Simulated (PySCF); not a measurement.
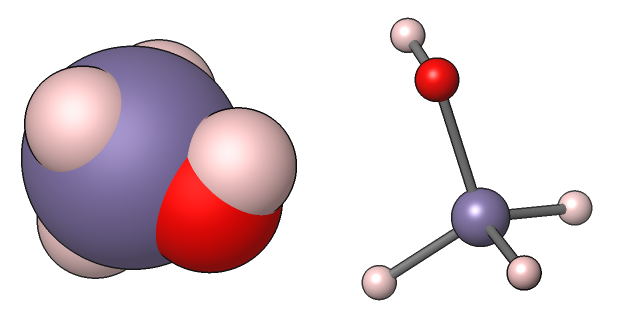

Two views of one molecule. Colours: germanium purple, oxygen red, hydrogen pink.

The computed structure is the end point of a PBE0-D4/def2-TZVP optimisation. No frequency run is at hand to confirm it as a minimum.

### Give the formula.

GeH₄O, 6 atoms: 1 germanium, 4 hydrogen and 1 oxygen.

### Count the bonded pairs by element.

3 Ge–H, 1 Ge–O, 1 O–H. Sticks follow a distance rule.

### How many atoms are distinct by symmetry?

5: 1 Ge, 1 O, 1 H, 2 H, 1 H.

Time and hardware: the PBE0-D4/def2-TZVP relaxation behind this (6 atoms in its input) needed 11 s of wall time on 4 threads of Intel Xeon 6975P-C. The host was shared with other jobs, which can slow a run.
